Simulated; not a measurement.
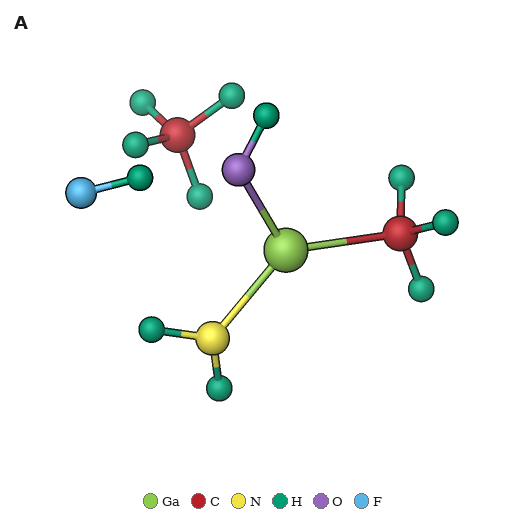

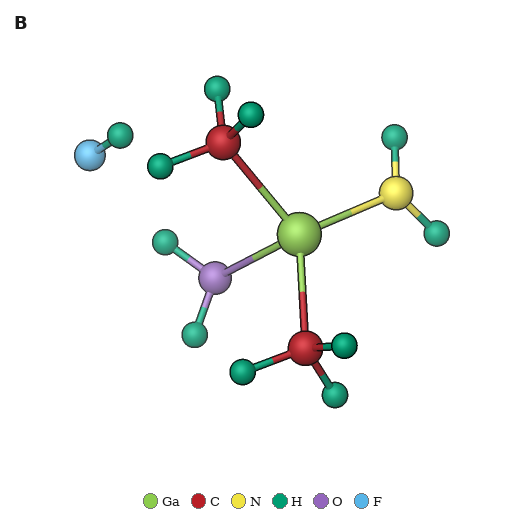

2 stationary structures of one formula. Geometries: PBE0-D4/def2-TZVP. Electronic energies: PBE0-D4/def2-TZVP, without zero-point energy. No frequency run is at hand to confirm each as a minimum. Each is one conformer, not always the lowest.

Question: Rank them by energy, lowest first.

Answer: A is lowest; B lies 78.1 kJ/mol above it.

Run times: of two timed runs behind this (PBE0-D4/def2-TZVP), the shorter took 2.1 min of wall time and the longer 3.5 min, on one NVIDIA H100 GPU, with 2 threads (processor not recorded). Some shared GPUs; development build.
